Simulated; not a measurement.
# Geometry relaxation of AlGa3As4 (part 1 of 2)

The run: geometry relaxation of AlGa3As4 (8 atoms in the cell). Method and program: DFT, r2SCAN, plane waves, PAW, no spin polarisation.

The structure was built on a prototype by a generator; it need not be a known phase. The geometry comes from this level: PBE. Figures and captions count atoms from 1; the log counts them from 0 in places.

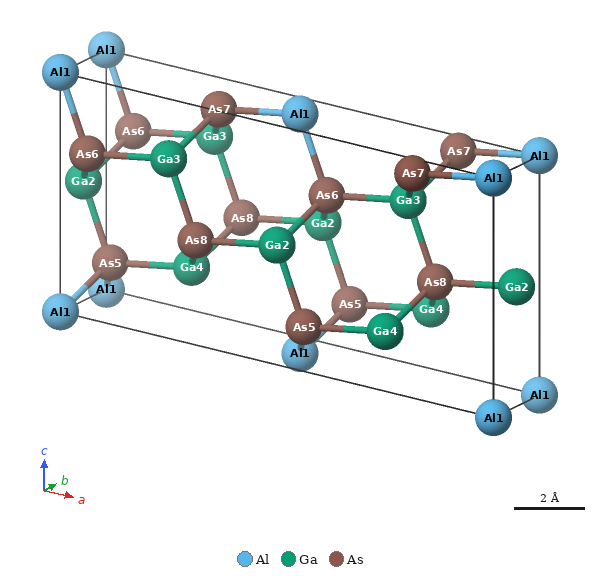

Figure 1. The structure as given in the input (ball-and-stick view of the cell 2 times as large as that of the calculation, set on its symmetry axes, seen slightly off an axis; atoms are numbered from 1 in the order of the input). An atom can appear more than once, as a periodic image. Near neighbours in the periodic cell (some may lie outside the picture): Al has 4 As at 2.48 Å; Ga has 4 As at 2.49 Å; As has 2 Al at 2.48 Å and 2 Ga at 2.49 Å; As has 1 Al at 2.48 Å and 3 Ga at 2.49 Å; As has 4 Ga at 2.49 Å.

The input:
```yaml
crystal:
  lattice:
    - [6.7311345468, -2.0317535072, -0.0036479489]
    - [6.7311345468, 2.0317535072, -0.0036479489]
    - [-1.2275946294, 0.0, 6.9187769424]
  atoms:
    - { symbol: Al, position: [0.0001408727, 0.0001408727, 0.0005353716] }
    - { symbol: Ga, position: [0.5002038992, 0.5002038992, 0.499927191] }
    - { symbol: Ga, position: [0.2499130922, 0.2499130922, 0.7499821639] }
    - { symbol: Ga, position: [0.7498645084, 0.7498645084, 0.249806125] }
    - { symbol: As, position: [0.5620586842, 0.5620586842, 0.1864007411] }
    - { symbol: As, position: [0.0623138789, 0.0623138789, 0.6883811942] }
    - { symbol: As, position: [0.8130040698, 0.8130040698, 0.9375699359] }
    - { symbol: As, position: [0.3125009946, 0.3125009946, 0.4373972772] }
kpoints:
  mp_grid: { grid: [6, 6, 4] }
hamiltonian:
  xc: r2scan
scf:
  occupations: { method: fermi_dirac, width: 0.02 }
relax:
  f_tol: 0.005
  cell: {}
output:
  write_density: true
  write_potential: true
  elf: true
  volumetric_format: npy
```

Command:
```bash
dft run input.yaml --threads 4 --pin off --max-ram 6451MiB --backend cpu --events-out ev --progress --plain --runs-dir out
```

Output:
```
Engine: dft, aarch64-unknown-linux-gnu
Pseudopotentials: kind: paw
Pseudopotential: Al, paw, valence charge 3, recommended cutoff 500 eV (meta_gga), Al.paw
Pseudopotential: Ga, paw, valence charge 13, recommended cutoff 500 eV (meta_gga), Ga.paw
Pseudopotential: As, paw, valence charge 15, recommended cutoff 500 eV (meta_gga), As.paw
Functional definition: r2SCAN
  parameter k0 = 0.174
  parameter k1 = 0.065
  parameter a1 = 4.9479
  exchange = r2scan_x(k0 = k0, k1 = k1, a1 = a1)
  correlation = r2scan_c
Crystal: 8 atoms, lattice volume = 189.224 Å³
Basis set: ecut = 500 eV, 4839 PW (Γ), exchange–correlation on 216×216×216 points (64 copies of the dense FFT grid, shifted against one another)
Bands: 62, of which v1, the nominal top of the filled ones, is band 51 counted from 1 (50 counted from 0)
Symmetry: 2 space group operations
Space group: Cm (ITA 8), of the structure as read, at distance tolerance 5.7e-5 Å
k-points: 47 of 144 (time reversal used)
Non-local potential: Al, projectors of the file, l = 0: 2, l = 1: 2, l = 2: 1
Non-local potential: Ga, projectors of the file, l = 0: 2, l = 1: 2, l = 2: 3, l = 3: 1
Non-local potential: As, projectors of the file, l = 0: 2, l = 1: 2, l = 2: 3, l = 3: 1
PAW form: soft (Blöchl's): semilocal exchange-correlation on the pseudo side does not see the compensation charge
PAW frozen core: Al, regenerated for the run's functional (the file was generated under x = pbe(κ = 0.804, μ = 0.2195149727645171), c = pbe(β = 0.06672455060314922))
PAW frozen core: Ga, regenerated for the run's functional (the file was generated under x = pbe(κ = 0.804, μ = 0.2195149727645171), c = pbe(β = 0.06672455060314922))
PAW frozen core: As, regenerated for the run's functional (the file was generated under x = pbe(κ = 0.804, μ = 0.2195149727645171), c = pbe(β = 0.06672455060314922))
PAW one-centre angular grid: Al, 302 points (default); XC on 160 Gauss nodes
PAW one-centre angular grid: Ga, 590 points (default); XC on 160 Gauss nodes
PAW one-centre angular grid: As, 590 points (default); XC on 160 Gauss nodes
Initial density: superposition of atomic densities (neutral atoms: chi_scale 0, normalization atom), corrected by the library's trained network
Initial wavefunctions: pseudopotential atomic-orbital guess
Functional: x = r2scan, c = r2scan; τ floored in thin density (d = 2e-4 eV/Å³)
SCF iter   1: F=—  HF=-31373.390139 eV  |F-HF|=—  |Δ(HF+E_count)|=         —  Δρ=7.06e-3  dr2=4.92e-2  dr2_τ=1.88e-2  ethr=1.77e-3  ⟨swp⟩=6.4  Hψ=10933  notcnv=0  defer=1
preconditioner: auto → Resta (q_TF=auto, 2.461 Å⁻¹)  ε∞=3.2  [insulator: Δε(μ)=0.893 eV  Ē_g=14.334 eV  σ=0.020 eV  W_gap=1.00  n_scr=50 (ndim 8)  ℏωp=21.3 eV  f_vac=0.075  D(μ)=0.00/eV (n_scr^D=0)  ε∞_Penn≈3.2]
SCF iter   2: F=—  HF=-31373.427916 eV  |F-HF|=—  |Δ(HF+E_count)|=   3.78e-2  Δρ=2.01e-3  dr2=7.76e-3  dr2_τ=1.31e-4  ethr=4.82e-5  ⟨swp⟩=3.0  Hψ=6324  notcnv=0  defer=243
SCF iter   3: F=—  HF=-31373.426825 eV  |F-HF|=—  |Δ(HF+E_count)|=   1.09e-3  Δρ=1.64e-3  dr2=3.40e-3  dr2_τ=2.09e-5  ethr=7.60e-6  ⟨swp⟩=2.0  Hψ=4400  notcnv=0  defer=243
SCF iter   4: F=—  HF=-31373.427016 eV  |F-HF|=—  |Δ(HF+E_count)|=   1.91e-4  Δρ=5.08e-4  dr2=5.36e-4  dr2_τ=4.19e-6  ethr=3.33e-6  ⟨swp⟩=3.0  Hψ=5288  notcnv=0  defer=243
SCF iter   5: F=—  HF=-31373.426872 eV  |F-HF|=—  |Δ(HF+E_count)|=   1.44e-4  Δρ=1.31e-4  dr2=3.64e-5  dr2_τ=5.34e-7  ethr=5.25e-7  ⟨swp⟩=2.0  Hψ=5068  notcnv=0  defer=243
SCF iter   6: F=—  HF=-31373.426876 eV  |F-HF|=—  |Δ(HF+E_count)|=   4.25e-6  Δρ=3.97e-5  dr2=4.89e-6  dr2_τ=5.10e-8  ethr=3.57e-8  ⟨swp⟩=2.9  Hψ=4951  notcnv=0  defer=243
SCF iter   7: F=—  HF=-31373.426878 eV  |F-HF|=—  |Δ(HF+E_count)|=   1.63e-6  Δρ=9.22e-6  dr2=2.92e-7  dr2_τ=2.16e-9  ethr=4.80e-9  ⟨swp⟩=2.0  Hψ=3423  notcnv=0  defer=243
SCF iter   8: F=-31373.426878 eV  HF=-31373.426878 eV  |F-HF|=3.95e-9  |Δ(HF+E_count)|=   6.00e-8  Δρ=2.35e-6  dr2=1.60e-8  dr2_τ=2.37e-10  ethr=9.80e-11  ⟨swp⟩=7.9  Hψ=17356  notcnv=0
SCF 1 converged in 8 iterations: F = -31373.426878 eV  dr2 = 1.60e-8
  greatest PAW one-centre occupation: 0.999 electrons in one spin orbital (limit 2), on the As atom at site 7 (counted from 0), in its partial waves of l = 2
relax step   1: F+E_penalty+E_count = -31373.42687756 eV  Δ(F+E_penalty+E_count) = +0.000e0 eV  max|allowed force component| = 5.283e-2 eV/Å  Δτ_max = 0.0000 Å  P = -2.509 GPa  Ω = 189.224 Å³  (8 SCF iters, dr2 threshold 1.00e-7 eV, accepted)
Crystal: 8 atoms, lattice volume = 182.301 Å³
Basis set: ecut = 500 eV, 4633 PW (Γ), exchange–correlation on 216×216×216 points (64 copies of the dense FFT grid, shifted against one another)
Initial density: handed on by an earlier stage of this run
Initial wavefunctions: those handed on with the density
iter 1 solved again at ethr=4.91e-6 eV; its pass at ethr=3.10e-3 eV (dr2=5.01e-3 eV) is discarded
SCF iter   1: F=—  HF=-31373.446125 eV  |F-HF|=—  |Δ(HF+E_count)|=         —  Δρ=1.40e-3  dr2=5.03e-3  dr2_τ=8.97e-3  ethr=4.91e-6  ⟨swp⟩=2.6  Hψ=12572  notcnv=0
preconditioner: auto → Resta (q_TF=auto, 2.477 Å⁻¹)  ε∞=3.3  [insulator: Δε(μ)=1.166 eV  Ē_g=14.395 eV  σ=0.020 eV  W_gap=1.00  n_scr=50 (ndim 8)  ℏωp=21.7 eV  f_vac=0.048  D(μ)=0.00/eV (n_scr^D=0)  ε∞_Penn≈3.3]
SCF iter   2: F=—  HF=-31373.484829 eV  |F-HF|=—  |Δ(HF+E_count)|=   3.87e-2  Δρ=1.07e-3  dr2=2.98e-3  dr2_τ=1.55e-5  ethr=4.91e-6  ⟨swp⟩=3.1  Hψ=5388  notcnv=0
SCF iter   3: F=—  HF=-31373.484726 eV  |F-HF|=—  |Δ(HF+E_count)|=   1.03e-4  Δρ=4.77e-4  dr2=5.89e-4  dr2_τ=5.30e-6  ethr=2.92e-6  ⟨swp⟩=2.0  Hψ=3547  notcnv=0
SCF iter   4: F=—  HF=-31373.484799 eV  |F-HF|=—  |Δ(HF+E_count)|=   7.23e-5  Δρ=2.44e-4  dr2=4.99e-5  dr2_τ=8.10e-7  ethr=5.77e-7  ⟨swp⟩=2.0  Hψ=5311  notcnv=0
SCF iter   5: F=—  HF=-31373.484764 eV  |F-HF|=—  |Δ(HF+E_count)|=   3.53e-5  Δρ=1.02e-4  dr2=2.34e-5  dr2_τ=1.59e-7  ethr=4.89e-8  ⟨swp⟩=2.0  Hψ=5310  notcnv=0
SCF iter   6: F=—  HF=-31373.484762 eV  |F-HF|=—  |Δ(HF+E_count)|=   1.91e-6  Δρ=2.72e-5  dr2=1.68e-6  dr2_τ=9.82e-9  ethr=2.30e-8  ⟨swp⟩=2.0  Hψ=3619  notcnv=0
SCF iter   7: F=-31373.484762 eV  HF=-31373.484762 eV  |F-HF|=1.23e-7  |Δ(HF+E_count)|=   4.33e-9  Δρ=1.16e-5  dr2=2.93e-7  dr2_τ=1.59e-9  ethr=7.84e-10  ⟨swp⟩=8.8  Hψ=22822  notcnv=0
SCF 2 converged in 7 iterations: F = -31373.484762 eV  dr2 = 2.93e-7
relax step   2: F+E_penalty+E_count = -31373.48476154 eV  Δ(F+E_penalty+E_count) = -5.788e-2 eV  max|allowed force component| = 8.193e-3 eV/Å  Δτ_max = 0.0071 Å  P = +0.004 GPa  Ω = 182.301 Å³  energy of the carried Pulay correction = +1.339e-3 eV  (7 SCF iters, dr2 threshold 8.00e-7 eV, accepted)
Crystal: 8 atoms, lattice volume = 182.311 Å³
iter 1 solved again at ethr=6.32e-9 eV; its pass at ethr=3.10e-3 eV (dr2=6.44e-6 eV) is discarded
SCF iter   1: F=—  HF=-31373.484752 eV  |F-HF|=—  |Δ(HF+E_count)|=         —  Δρ=7.82e-5  dr2=6.40e-6  dr2_τ=1.11e-5  ethr=6.32e-9  ⟨swp⟩=2.7  Hψ=10572  notcnv=0
preconditioner: auto → Resta (q_TF=auto, 2.477 Å⁻¹)  ε∞=3.3  [insulator: Δε(μ)=1.216 eV  Ē_g=14.376 eV  σ=0.020 eV  W_gap=1.00  n_scr=50 (ndim 8)  ℏωp=21.7 eV  f_vac=0.059  D(μ)=0.00/eV (n_scr^D=0)  ε∞_Penn≈3.3]
SCF iter   2: F=—  HF=-31373.484767 eV  |F-HF|=—  |Δ(HF+E_count)|=   1.52e-5  Δρ=4.57e-5  dr2=2.02e-6  dr2_τ=1.29e-8  ethr=6.27e-9  ⟨swp⟩=2.0  Hψ=4327  notcnv=0
SCF iter   3: F=—  HF=-31373.484767 eV  |F-HF|=—  |Δ(HF+E_count)|=   1.30e-7  Δρ=1.14e-5  dr2=2.14e-7  dr2_τ=2.53e-9  ethr=1.98e-9  ⟨swp⟩=2.2  Hψ=3654  notcnv=0
SCF iter   4: F=—  HF=-31373.484767 eV  |F-HF|=—  |Δ(HF+E_count)|=   3.76e-8  Δρ=2.76e-6  dr2=1.41e-8  dr2_τ=2.75e-10  ethr=2.10e-10  ⟨swp⟩=2.0  Hψ=5311  notcnv=0
SCF iter   5: F=-31373.484767 eV  HF=-31373.484767 eV  |F-HF|=4.58e-10  |Δ(HF+E_count)|=   5.35e-9  Δρ=1.36e-6  dr2=3.27e-9  dr2_τ=4.03e-11  ethr=4.11e-12  ⟨swp⟩=7.0  Hψ=15489  notcnv=0
SCF 3 converged in 5 iterations: F = -31373.484767 eV  dr2 = 3.27e-9
relax step   3: F+E_penalty+E_count = -31373.48476735 eV  Δ(F+E_penalty+E_count) = -5.807e-6 eV  max|allowed force component| = 2.951e-3 eV/Å  Δτ_max = 0.0012 Å  P = +0.001 GPa  Ω = 182.311 Å³  energy of the carried Pulay correction = +1.338e-3 eV  (5 SCF iters, dr2 threshold 4.20e-9 eV, accepted)
Initial wavefunctions: pseudopotential atomic-orbital guess (no wavefunctions were taken with the density)
iter 1 solved again at ethr=2.19e-7 eV; its pass at ethr=3.10e-3 eV (dr2=2.23e-4 eV) is discarded
SCF iter   1: F=—  HF=-31373.483545 eV  |F-HF|=—  |Δ(HF+E_count)|=         —  Δρ=3.80e-5  dr2=9.12e-7  dr2_τ=5.50e-7  ethr=2.19e-7  ⟨swp⟩=3.0  Hψ=17510  notcnv=0
SCF iter   2: F=—  HF=-31373.483529 eV  |F-HF|=—  |Δ(HF+E_count)|=   1.65e-5  Δρ=2.73e-5  dr2=6.33e-7  dr2_τ=1.69e-8  ethr=8.94e-10  ⟨swp⟩=2.0  Hψ=4371  notcnv=0
SCF iter   3: F=—  HF=-31373.483529 eV  |F-HF|=—  |Δ(HF+E_count)|=   1.45e-7  Δρ=3.91e-6  dr2=2.01e-8  dr2_τ=1.88e-9  ethr=6.20e-10  ⟨swp⟩=2.0  Hψ=4371  notcnv=0
SCF iter   4: F=—  HF=-31373.483529 eV  |F-HF|=—  |Δ(HF+E_count)|=   4.73e-8  Δρ=1.68e-6  dr2=3.79e-9  dr2_τ=2.83e-11  ethr=1.97e-11  ⟨swp⟩=2.0  Hψ=4371  notcnv=0
SCF iter   5: F=—  HF=-31373.483529 eV  |F-HF|=—  |Δ(HF+E_count)|=  4.07e-10  Δρ=4.02e-7  dr2=1.50e-10  dr2_τ=7.97e-12  ethr=3.72e-12  ⟨swp⟩=2.0  Hψ=4371  notcnv=0
SCF iter   6: F=-31373.483529 eV  HF=-31373.483529 eV  |F-HF|=0.00e0  |Δ(HF+E_count)|=  4.37e-10  Δρ=1.92e-7  dr2=3.17e-11  dr2_τ=9.72e-13  ethr=1.00e-12  ⟨swp⟩=6.0  Hψ=12514  notcnv=0
SCF 4 converged in 6 iterations: F = -31373.483529 eV  dr2 = 3.17e-11
relax step   4: F+E_penalty+E_count = -31373.48352907 eV  Δ(F+E_penalty+E_count) = +1.238e-3 eV  max|allowed force component| = 2.952e-3 eV/Å  Δτ_max = 0.0000 Å  P = -0.005 GPa  Ω = 182.311 Å³  stress off target by 9.75e-3 GPa  SCF on the basis re-selected at this cell (its energy is not comparable with the rows above)  (6 SCF iters)
```

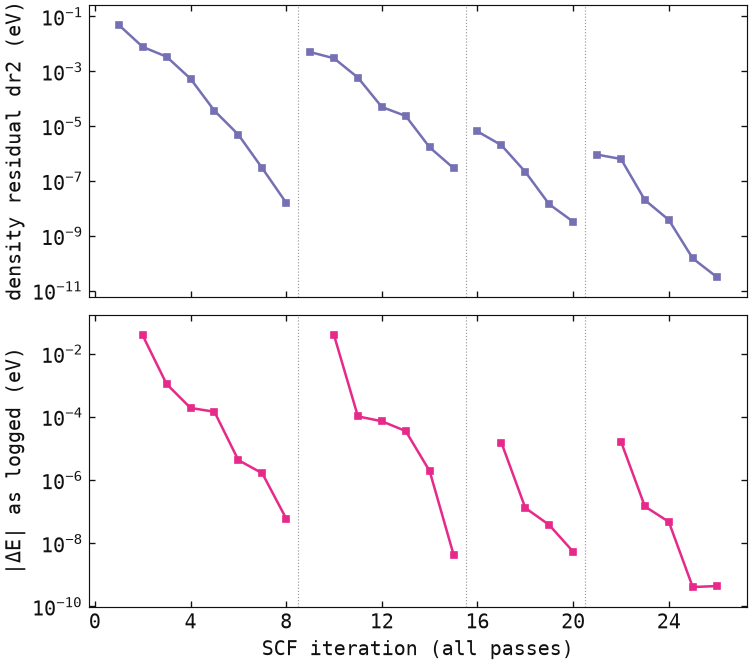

Figure 2. Convergence of the self-consistent field: density residual dr2 and size of the energy change against the SCF iteration. The dotted lines part the SCF passes of the relaxation: geometry steps, rejected trials and re-solves on a re-selected basis. The passes take 8, 7, 5 and 6 iterations.

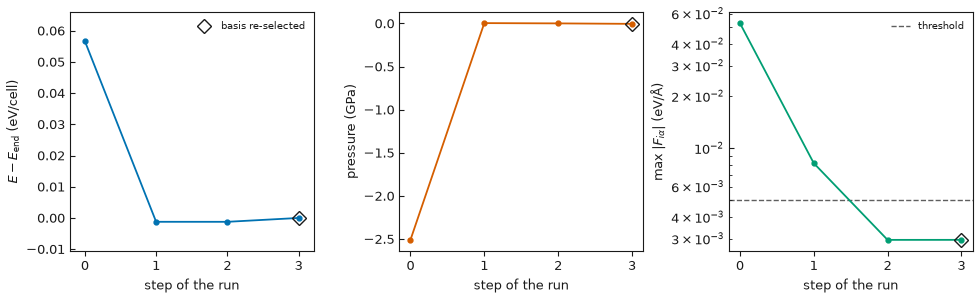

Figure 3. Progress of the relaxation, step by step (the first geometry is step 0 here and step 1 in the log).

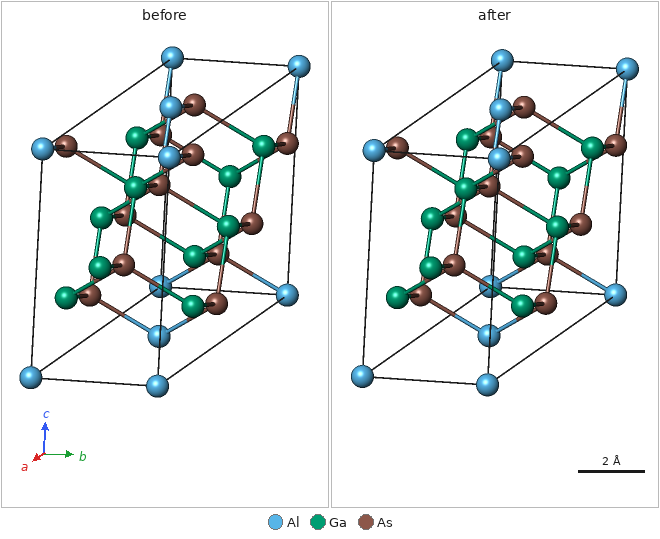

Figure 4. Before (left) and after (right) the relaxation, at one scale (ball-and-stick view of the cell 2 times as large as that of the calculation, set on its symmetry axes, seen slightly off an axis). The largest moves relative to the cell, 0.006 Å, are those of As5 and As7. Largest moves by element: As 0.006 Å, Ga 0.003 Å, Al 0.001 Å. The drawn cell changes as follows: a 13.462 → 13.297 Å (−1.2 %), b 4.064 → 4.013 Å (−1.3 %), c 7.027 → 6.941 Å (−1.2 %); the volume changes by −3.7 %. Among the contacts that change: Ga2–As5 2.488 → 2.453 Å, Ga2–As6 2.489 → 2.456 Å, Al1–As5 2.479 → 2.452 Å, Al1–As6 2.481 → 2.456 Å. The space group stays Cm (No. 8). After 2 geometry steps the energy has fallen by 57.9 meV per cell of the calculation. Largest force component: 0.053 eV/Å at the start, 0.003 eV/Å at the end. Pressure: −2.51 GPa at the start and 0.00 GPa at the end. A last SCF at the same geometry on a re-selected plane-wave basis shifts the energy by +1.2 meV per cell of the calculation. (Atoms are counted from 1 in the order of the input.)

```
basis re-selected at this cell: Δ(F+E_penalty+E_count) = +1.238e-3 eV, ΔP = -0.005 GPa vs the last step (what re-selecting the basis moved, of the pressure what is left beyond the Pulay correction that the steps carried, after the strain that the cell walked since its last selection, with what the two solves' SCF thresholds leave and, on support functions, any second-order correction that the steps lacked; it is no measure of the basis error at this ecutwfc). This SCF's stress stands 9.75e-3 GPa from its target on what of the cell is left free (relax.cell.stress_tol is 5.00e-2 GPa) and its largest allowed force component is 2.95e-3 eV/Å (relax.f_tol is 5.00e-3 eV/Å): within both
SCF converged after 6 iterations
Free energy (F): -31373.483529 eV
Harris-Foulkes:  -31373.483529 eV  (|F-HF|=0.00e0)
Internal energy: -31373.483529 eV  (E = F + TS)
E sigma→0 (E₀):  -31373.483529 eV
Fermi energy:    8.007242 eV
--- Per-component energies (eV) ---
  E_band       = -1289.509976
  E_kinetic    = 782.051550
  E_local      = -14414.868779  (includes V_loc(G=0)·N_el)
  E_nonlocal   = -1388.569383
  E_hartree    = 7326.244248
  E_xc         = -520.730310
  E_vxc        = -546.959334  (∫ρ·V_xc dr)
  E_paw        = -13877.691383  (= ΣΔE_a)
  E_vpaw       = -401.712494  (= ΣTr[D̂ρ^β])
  E_aug_tail   = -0.000135  (compensation charges beyond the density's cutoff)
  E_vtau       = 28.060218  (kinetic-family band-sum trace: ∫τ·v_τ [+ j·A + Jᵃ·Aᵃ] dr)
  E_ewald      = -9272.070388
  E_core_change = -7.848949  (= ΣΔE_core)
  E_smearing   = -0.000000  (= −TS)
  E_closure    = 0.000000  (closes the sum)
  Σ components = -31373.483529   (vs F -31373.483529, Δ=0.00e0)
```

The r2SCAN relaxation behind this (8 atoms in its input) took 1.9 min of wall time on 4 threads of Arm Neoverse V1, with a peak memory of 1.4 GiB. The host was shared, and the program was a development build.
